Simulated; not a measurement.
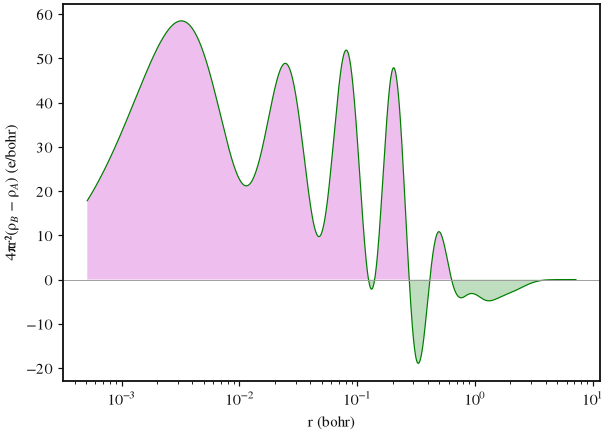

Two nuclei with the same 92 electrons, [Rn] 5f3 6d1 7s2 (open shells shared over both j by 2j + 1), were computed: Cf⁶⁺; Ds¹⁸⁺. Computed with the in-house radial solver: Dirac Kohn-Sham, BLYP, spin-unpolarised, spherical densities, finite nucleus.

The plot shows the radial density of run B less that of run A; on the logarithmic r axis, areas aren't charges.

Question: Which run is A and which is B? Where does the charge move?

Answer: A is Cf⁶⁺; B is Ds¹⁸⁺. B holds 9.1 electrons more than A where the difference is positive (most at r = 0.0032 bohr) and 9.1 electrons fewer where it is negative (most at r = 0.33 bohr), with no net change. The larger nuclear charge draws every shell in.

Two timed runs behind this took 0.19 s of wall time each, on one thread (processor not recorded).
